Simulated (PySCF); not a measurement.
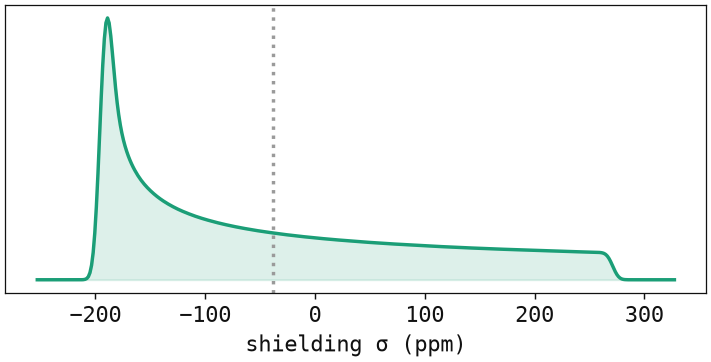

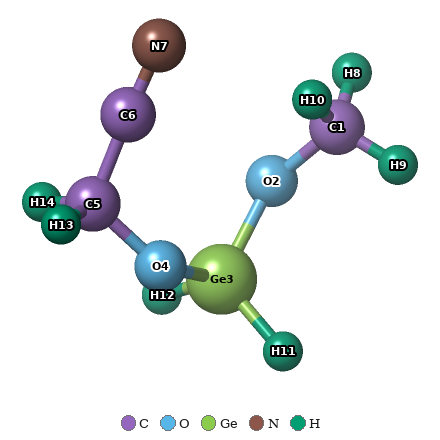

Static powder pattern (¹⁵N) from GIAO shielding tensors of C₃H₇GeNO₂, SMILES C[O][GeH2][O]CC#N, singlet, PBE0/pcSseg-1 in PySCF, at a GFN2-xTB geometry (no frequency check); absolute shielding, one fixed geometry of the isolated molecule without any motion, no dipolar terms. The dotted line is the isotropic value; skew is 3(σiso − σ22)/span.

> The pattern belongs to N7. Give the principal values, span and skew.

N7: σ11, σ22, σ33 = −197, −189, 271 ppm, isotropic −38, span 468 ppm, skew 0.97.

Caveats: the tight-binding geometry is rougher than a DFT one and adds to the error; relativity, spin-orbit coupling included, is left out, which matters for Ge nuclei and their neighbours; one conformer of a flexible molecule.

Cost: the PBE0/pcSseg-1 NMR shielding run behind this (14 atoms in its input) took 40 s (wall time) on one thread of Arm Neoverse N1, with a peak memory of 0.87 GiB. The host was shared, so the time is rough.
